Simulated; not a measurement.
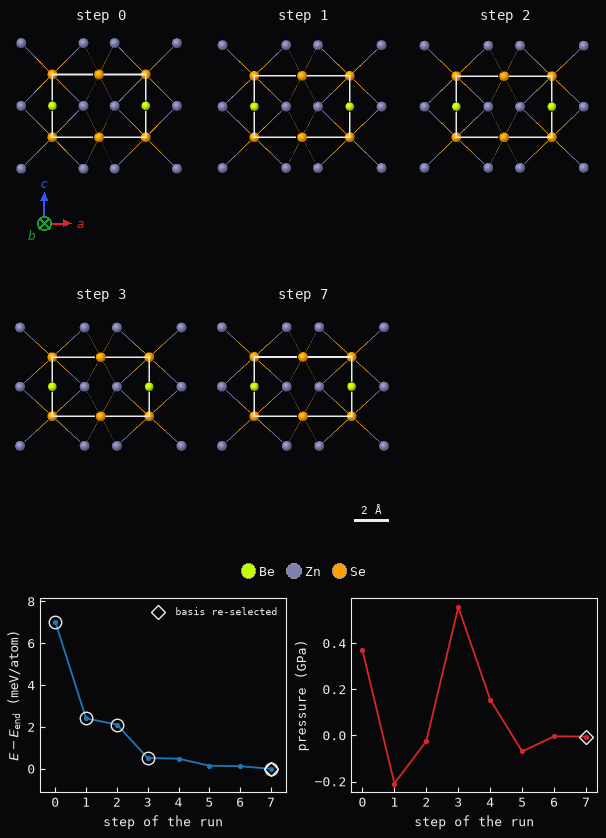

Frames of a relaxation of crystalline BeZn₂Se₃ (a generated structure, set up in P6/mmm), marked on the history of the run. Style: ball-and-stick. Shown: the cell of the calculation, along the b axis.

These are results of DFT PBE, scalar-relativistic, plane waves, PAW, not measurements.

The input:
```yaml
crystal:
  lattice:
    - [6.4487707437, 0.0, 0.0]
    - [-3.2243853718, 5.5847992872, 0.0]
    - [0.0, 0.0, 3.7547389945]
  atoms:
    - { symbol: Be, position: [0.0, 0.0, 0.5] }
    - { symbol: Zn, position: [0.3333333333, 0.6666666667, 0.5] }
    - { symbol: Zn, position: [0.6666666667, 0.3333333333, 0.5] }
    - { symbol: Se, position: [0.0, 0.5, 0.0] }
    - { symbol: Se, position: [0.5, 0.0, 0.0] }
    - { symbol: Se, position: [0.5, 0.5, 0.0] }
basis:
  ecutwfc: 420
kpoints:
  mp_grid: { grid: [6, 6, 10] }
hamiltonian:
  xc: pbe
scf:
  occupations: { method: gaussian, width: 0.1 }
output:
  forces: true
  stress: true
  eigenvalues: true
  write_density: true
  write_potential: true
  elf: true
  volumetric_format: npy
relax:
  adjacent_minimum: "off"
  f_tol: 0.01
  max_steps: 80
  cell: { stress_tol: 0.05 }
```

Run as
```bash
dft run input.yaml --threads 1 --pin off --max-ram 2560MiB --backend cpu --events-out ev --progress --plain --runs-dir out
```

**What happens along the run?**

No atom moves by more than 0.005 Å relative to the cell. The drawn cell changes as follows: a = b 6.449 → 6.714 Å (+4.1 %), c 3.755 → 3.548 Å (−5.5 %); the volume changes by +2.4 %. Some distances before and after: Zn2–Se4 2.644 → 2.627 Å. Among the angles between lasting bonds that change: Zn2–Se6–Zn3 89.5° → 95.1°, Zn2–Se6–Zn2 90.5° → 84.9°, Se4–Zn2–Se4 90.5° → 84.9°. The space group stays P6/mmm (No. 191). Over 6 accepted moves (7 points after the start) the energy falls by 7.0 meV per atom. All forces vanish by symmetry, so only the cell relaxes. Pressure: 0.37 GPa at the start and −0.01 GPa at the end. The SCF was repeated once at an unchanged geometry on a basis and grid sized afresh for the cell, which shifted the energy by 0.1 meV per atom at most. Energy changes below include the shifts from bases selected anew. From step 0 to 1: volume +2.0 %, energy −4.6 meV per atom. From step 1 to 2: volume −0.3 %, energy −0.3 meV per atom. From step 2 to 3: volume −0.5 %, energy −1.6 meV per atom. From step 3 to 7: volume +1.2 %, energy −0.5 meV per atom.

```csv
step,"E − E(0), meV/atom","pressure, GPa","volume, Å³/atom",note
0,0.00,0.37,22.538,
1,-4.62,-0.21,22.994,
2,-4.91,-0.02,22.926,
3,-6.51,0.56,22.813,
4,-6.54,0.16,22.940,
5,-6.88,-0.07,23.127,
6,-6.90,0.00,23.084,
7,-7.02,-0.01,23.084,"same geometry, new basis"
```

The PBE cell relaxation behind this (6 atoms in its input) took 2.4 min of wall time on one thread of Intel Xeon at 2.7 GHz, with a peak memory of 0.56 GiB. The host was shared with other jobs. The program was a development build.
